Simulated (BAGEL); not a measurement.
# C3H5B (SMILES BC1C=C1): HF/STO-3G (density fitting with qzvpp-jkfit)

Aim: the vertical ionisation energy of C3H5B at HF/STO-3G (density fitting with qzvpp-jkfit), from 2 runs. 

The results are computed with BAGEL 1.2.2.

8 further runs of the same task are left out: 6 that didn't finish, 2 set aside as unsound or not needed.

## Step 1: The molecule

C3H5B: 9 atoms, total charge 0, spin state singlet. SMILES: `BC1C=C1`. The coordinates come from a GFN2-xTB relaxation.

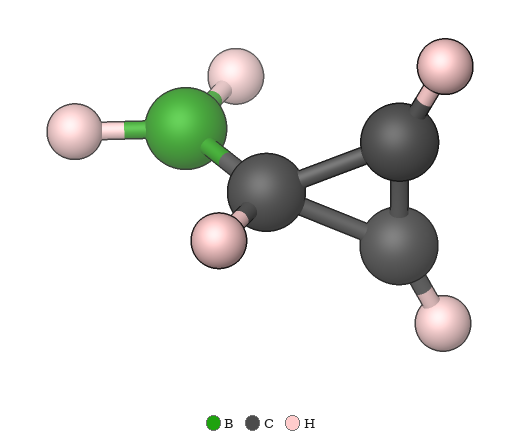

Viewed from a chosen angle; boron green, carbon dark grey, hydrogen pink.

## Step 2: A single-point energy at HF/STO-3G (density fitting with qzvpp-jkfit)

Input file calc.json:

```json
{ "bagel" : [

{
  "title" : "molecule",
  "basis" : "sto-3g",
  "df_basis" : "qzvpp-jkfit",
  "angstrom" : true,
  "geometry" : [
    { "atom" : "B", "xyz" : [      -0.530390,       1.176660,      -0.655140 ] },
    { "atom" : "C", "xyz" : [       0.470150,       0.114350,      -0.195300 ] },
    { "atom" : "C", "xyz" : [       0.017640,      -1.327330,       0.094460 ] },
    { "atom" : "C", "xyz" : [       0.272870,      -0.627910,       1.139530 ] },
    { "atom" : "H", "xyz" : [      -0.181530,       2.065830,      -1.331080 ] },
    { "atom" : "H", "xyz" : [      -1.651510,       1.095770,      -0.326530 ] },
    { "atom" : "H", "xyz" : [       1.513280,       0.198290,      -0.507530 ] },
    { "atom" : "H", "xyz" : [      -0.273060,      -2.217230,      -0.403650 ] },
    { "atom" : "H", "xyz" : [       0.362540,      -0.478440,       2.185240 ] }
  ]
},

{
  "title" : "hf"
},

{
  "title" : "print",
  "file" : "orbitals.molden",
  "orbitals" : true
}

]}
```

Run with:

```console
$ BAGEL_NUM_THREADS=1 BAGEL calc.json > calc.out
```

The program printed:

```text
* using 1 threads per process

  ===============================================================
  ===============================================================

  *** Geometry ***

  { "atom" : "B", "xyz" : [     -1.002292,      2.223565,     -1.238035 ] },
  { "atom" : "C", "xyz" : [      0.888455,      0.216090,     -0.369064 ] },
  { "atom" : "C", "xyz" : [      0.033335,     -2.508290,      0.178504 ] },
  { "atom" : "C", "xyz" : [      0.515650,     -1.186578,      2.153400 ] },
  { "atom" : "H", "xyz" : [     -0.343042,      3.903853,     -2.515377 ] },
  { "atom" : "H", "xyz" : [     -3.120902,      2.070705,     -0.617052 ] },
  { "atom" : "H", "xyz" : [      2.859685,      0.374714,     -0.959093 ] },
  { "atom" : "H", "xyz" : [     -0.516009,     -4.189957,     -0.762788 ] },
  { "atom" : "H", "xyz" : [      0.685101,     -0.904121,      4.129505 ] },

  Number of auxiliary basis functions:      390

  Since a DF basis is specified, we compute 2- and 3-index integrals:
    o Being stored without compression. Storage requirement is 0.002 GB

  Number of basis functions:       25
  Number of electrons      :       28

    * METHOD: MOLECULE                             0.09

  *** RHF ***

  === Nuclear Repulsion ===
    94.4734692279

      * DIIS with orbital gradients will be used.

  === RHF iteration (sto-3g) ===
      0       -139.30736843          0.01049226           0.01
      1       -139.34348276          0.00285128           0.01
      2       -139.34633901          0.00028064           0.01
      3       -139.34636355          0.00009939           0.01
      4       -139.34636656          0.00002465           0.01
      5       -139.34636679          0.00000398           0.01
      6       -139.34636680          0.00000126           0.01
      7       -139.34636680          0.00000057           0.01
      8       -139.34636680          0.00000016           0.01
      9       -139.34636680          0.00000004           0.01
     10       -139.34636680          0.00000001           0.01
    * SCF iteration converged.

    * Permanent dipole moment:
           (   -0.061824,     0.383826,    -0.243924) a.u.

    * METHOD: HF                                   0.11

    * METHOD: PRINT                                0.00

  ===============================================================
```

Wall time 0.34 s (1 thread of Arm Neoverse V2, shared host).

## Step 3: The doublet cation, same level

Input file job.json:

```json
{ "bagel" : [

{
  "title" : "molecule",
  "basis" : "sto-3g",
  "df_basis" : "qzvpp-jkfit",
  "angstrom" : "true",
  "geometry" : [
    { "atom" : "B", "xyz" : [   -0.530390,    1.176660,   -0.655140 ] },
    { "atom" : "C", "xyz" : [    0.470150,    0.114350,   -0.195300 ] },
    { "atom" : "C", "xyz" : [    0.017640,   -1.327330,    0.094460 ] },
    { "atom" : "C", "xyz" : [    0.272870,   -0.627910,    1.139530 ] },
    { "atom" : "H", "xyz" : [   -0.181530,    2.065830,   -1.331080 ] },
    { "atom" : "H", "xyz" : [   -1.651510,    1.095770,   -0.326530 ] },
    { "atom" : "H", "xyz" : [    1.513280,    0.198290,   -0.507530 ] },
    { "atom" : "H", "xyz" : [   -0.273060,   -2.217230,   -0.403650 ] },
    { "atom" : "H", "xyz" : [    0.362540,   -0.478440,    2.185240 ] }
  ]
},
{ "title" : "uhf", "charge" : 1, "nopen" : 1 },
{ "title" : "print", "file" : "orbitals.molden", "orbitals" : "true" }

]}
```

Run with:

```console
$ BAGEL_NUM_THREADS=1 BAGEL job.json > job.out
```

The program printed:

```text
* using 1 threads per process

  ===============================================================
  ===============================================================

  *** Geometry ***

  { "atom" : "B", "xyz" : [     -1.002292,      2.223565,     -1.238035 ] },
  { "atom" : "C", "xyz" : [      0.888455,      0.216090,     -0.369064 ] },
  { "atom" : "C", "xyz" : [      0.033335,     -2.508290,      0.178504 ] },
  { "atom" : "C", "xyz" : [      0.515650,     -1.186578,      2.153400 ] },
  { "atom" : "H", "xyz" : [     -0.343042,      3.903853,     -2.515377 ] },
  { "atom" : "H", "xyz" : [     -3.120902,      2.070705,     -0.617052 ] },
  { "atom" : "H", "xyz" : [      2.859685,      0.374714,     -0.959093 ] },
  { "atom" : "H", "xyz" : [     -0.516009,     -4.189957,     -0.762788 ] },
  { "atom" : "H", "xyz" : [      0.685101,     -0.904121,      4.129505 ] },

  Number of auxiliary basis functions:      390

  Since a DF basis is specified, we compute 2- and 3-index integrals:
    o Being stored without compression. Storage requirement is 0.002 GB

  Number of basis functions:       25
  Number of electrons      :       28

    * METHOD: MOLECULE                             0.09

  *** Open-shell HF ***

  === Nuclear Repulsion ===
    94.4734692279

      * DIIS with orbital gradients will be used.

  === UHF iteration (sto-3g) ===
      0       -138.99224576          0.03256759           0.01
      1       -139.06531464          0.00780623           0.01
      2       -139.07106121          0.00372306           0.01
      3       -139.07268140          0.00211473           0.01
      4       -139.07353823          0.00124677           0.01
      5       -139.07401888          0.00038362           0.01
      6       -139.07407669          0.00014777           0.01
      7       -139.07408790          0.00008614           0.01
      8       -139.07409361          0.00003793           0.01
      9       -139.07409463          0.00001539           0.01
     10       -139.07409477          0.00000446           0.01
     11       -139.07409479          0.00000177           0.01
     12       -139.07409480          0.00000096           0.01
     13       -139.07409480          0.00000071           0.01
     14       -139.07409480          0.00000040           0.01
     15       -139.07409480          0.00000021           0.01
     16       -139.07409480          0.00000013           0.01
     17       -139.07409480          0.00000007           0.01
     18       -139.07409480          0.00000003           0.01
     19       -139.07409480          0.00000001           0.01
     20       -139.07409480          0.00000001           0.01
    * SCF iteration converged.

    * S^2 (UHF) is 0.7579

    * Permanent dipole moment:
           (   -0.275555,     0.961979,    -0.577354) a.u.

    * METHOD: UHF                                  0.30

    * METHOD: PRINT                                0.00

  ===============================================================
```

Run time: 0.52 s. Hardware: 1 thread of Arm Neoverse V2, shared host.

## Step 4: Results

At HF/STO-3G (density fitting with qzvpp-jkfit):

```
                                          quantity          value
                       singlet C3H5B: total energy  -139.34637 Eh
                      singlet C3H5B: dipole moment         1.17 D
                        singlet C3H5B: HOMO energy       -8.30 eV
                        singlet C3H5B: LUMO energy        6.76 eV
                      singlet C3H5B: HOMO–LUMO gap       15.06 eV
                      doublet cation: total energy  -139.07409 Eh
                              doublet cation: ⟨S²⟩          0.758
vertical ionisation energy (to the doublet cation)       7.409 eV
```

The vertical ionisation energy comes to 7.41 eV (715 kJ/mol). −ε(HOMO) before ionisation, 8.30 eV, is 0.89 eV above this ionisation energy. In a minimal basis such a difference can be off by several eV, whatever the method.
